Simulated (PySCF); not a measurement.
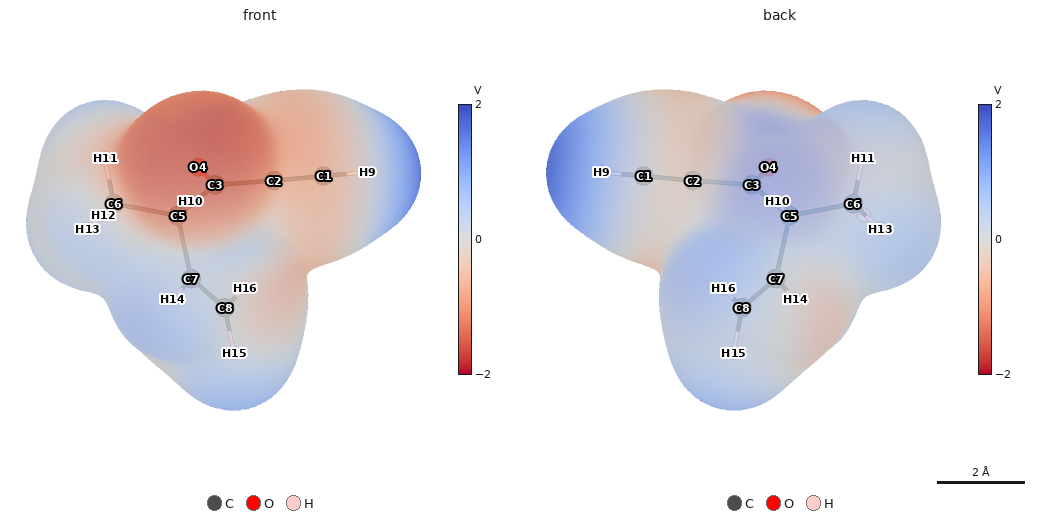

*C7H8O (SMILES C#CC(=O)[C@H](C)C=C). The electrostatic potential painted on the density surface at 0.001 e/bohr³, seen from the front and from behind; red is negative and blue positive.*

Geometry: GFN2-xTB.

Method: PySCF 2.14.0, wB97X-D/def2-SVPD, SCF density, gas phase.

```yaml
atoms:
  - { symbol: C, position_ang: [2.3695, -1.3839, -1.4472] }
  - { symbol: C, position_ang: [1.8125, -0.8434, -0.5308] }
  - { symbol: C, position_ang: [1.1700, -0.1833, 0.5751] }
  - { symbol: O, position_ang: [1.5596, -0.2669, 1.7119] }
  - { symbol: C, position_ang: [-0.0733, 0.5938, 0.1464] }
  - { symbol: C, position_ang: [-0.4763, 1.6031, 1.2169] }
  - { symbol: C, position_ang: [-1.1424, -0.4425, -0.0669] }
  - { symbol: C, position_ang: [-1.5281, -0.8812, -1.2503] }
  - { symbol: H, position_ang: [2.8485, -1.8579, -2.2535] }
  - { symbol: H, position_ang: [0.1419, 1.0939, -0.8033] }
  - { symbol: H, position_ang: [0.2942, 2.3627, 1.3281] }
  - { symbol: H, position_ang: [-0.6006, 1.1015, 2.1738] }
  - { symbol: H, position_ang: [-1.4116, 2.0869, 0.9453] }
  - { symbol: H, position_ang: [-1.5796, -0.8373, 0.8403] }
  - { symbol: H, position_ang: [-2.2936, -1.6307, -1.3555] }
  - { symbol: H, position_ang: [-1.0982, -0.5058, -2.1645] }
```

**Where is the surface potential most negative and most positive?**

The most negative region (about −1.5 V, or −35 kcal/mol for a unit charge) lies over O4, the most positive (about +1.6 V, or +37 kcal/mol for a unit charge) over H9. O4 is a likely acceptor of a hydrogen bond.

**How polar is the molecule by this calculation?**

Its dipole moment is 3.01 D.

Run time: the TDDFT wB97X-D/def2-SVPD run behind this (16 atoms in its input) took 2.2 min of wall time on one thread (processor not recorded).
